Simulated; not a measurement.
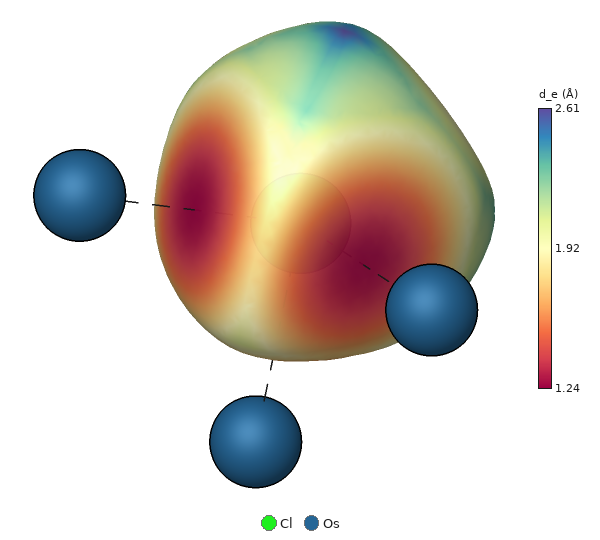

Hirshfeld surface computed for one Cl atom in OsCl2 (R-3m), coloured by d_e. Dashed lines lead to the closest neighbours outside.

The surface is where the fragment's share of the procrystal density (the sum of the densities of spherically averaged neutral Hartree-Fock atoms) equals one half. d_i and d_e are the distances from the surface to the nearest nucleus inside and outside. From Rb on the atoms have core potentials, so only their outer electrons count.

The cell is taken from coordinates from a relaxation with DFT PBE+D3(BJ), scalar-relativistic, plane waves, PAW; the starting structure was generated, so it need not be a known form of this composition.

```cif
data_structure
_symmetry_space_group_name_H-M 'R-3m:H'
_symmetry_Int_Tables_number 166
_cell_length_a 3.6266
_cell_length_b 3.6266
_cell_length_c 15.7949
_cell_angle_alpha 90.000
_cell_angle_beta 90.000
_cell_angle_gamma 120.000
_cell_volume 179.91
loop_
_atom_site_label
_atom_site_type_symbol
_atom_site_symmetry_multiplicity
_atom_site_Wyckoff_symbol
_atom_site_fract_x
_atom_site_fract_y
_atom_site_fract_z
_atom_site_occupancy
Os1 Os 3 a 0.00000 0.00000 0.00000 1
Cl1 Cl 6 c 0.00000 0.00000 0.25961 1
```

What is the shortest distance from the fragment to an atom outside it?

Cl–Os, 2.40 Å.

How is the surface shared among contacts (nearest atom inside ··· nearest atom outside)?

Cl···Os 55 %, Cl···Cl 45 %. The surface faces 12 neighbours with more than 2 % of its area each: 9 Cl + 3 Os.

Give the size and shape of the surface.

It encloses about 16.3 Å³, has an area of about 32 Å² and a globularity of 0.97 (1 for a sphere).

The PBE+D3(BJ) cell relaxation behind this (3 atoms in its input) took 7.9 s of wall time on 2 threads (processor not recorded). The program was a development build.
